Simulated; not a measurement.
# States layer by layer in 1T-PbI₂ bilayer

The density of states of 1T-PbI₂ bilayer, projected onto the atoms of each layer (PBE-D3(BJ), 12 × 12 k-points in the plane). Symbols along the top name the layers, the dashed line is the valence edge. The brightest or darkest 1 % of values share one colour.

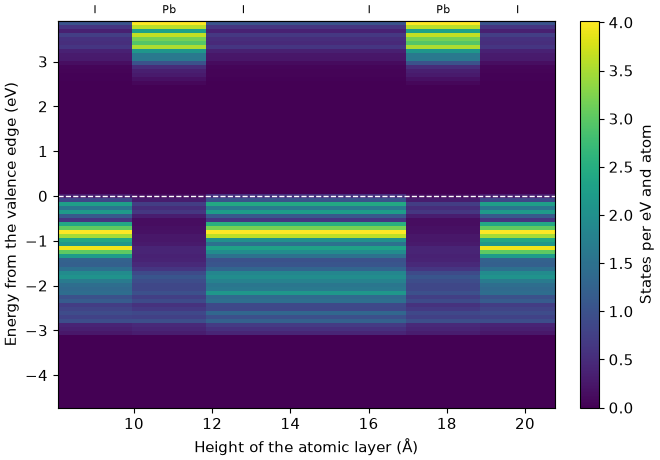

On this mesh of k-points the gap is 2.45 eV, and no layer has states in it. In the top 1 eV of the valence band the I layers at 9.0, 12.8, 16.0 and 19.8 Å have the most states per atom (2.12 per eV), in the lowest 1 eV of the conduction band the Pb layers at 10.9 and 17.9 Å (1.18). Only some of the empty bands were computed, so the map stops below the last of them and may lack states near its top. Spin–orbit coupling is left out.

Cost of the run (SCF, bands and DOS, PBE-D3(BJ), PbI2, 6 atoms, k-mesh 12×12×1, cutoff 420 eV): 23 s of wall time on 4 threads of Intel Xeon 6975P-C (Granite Rapids), shared host.
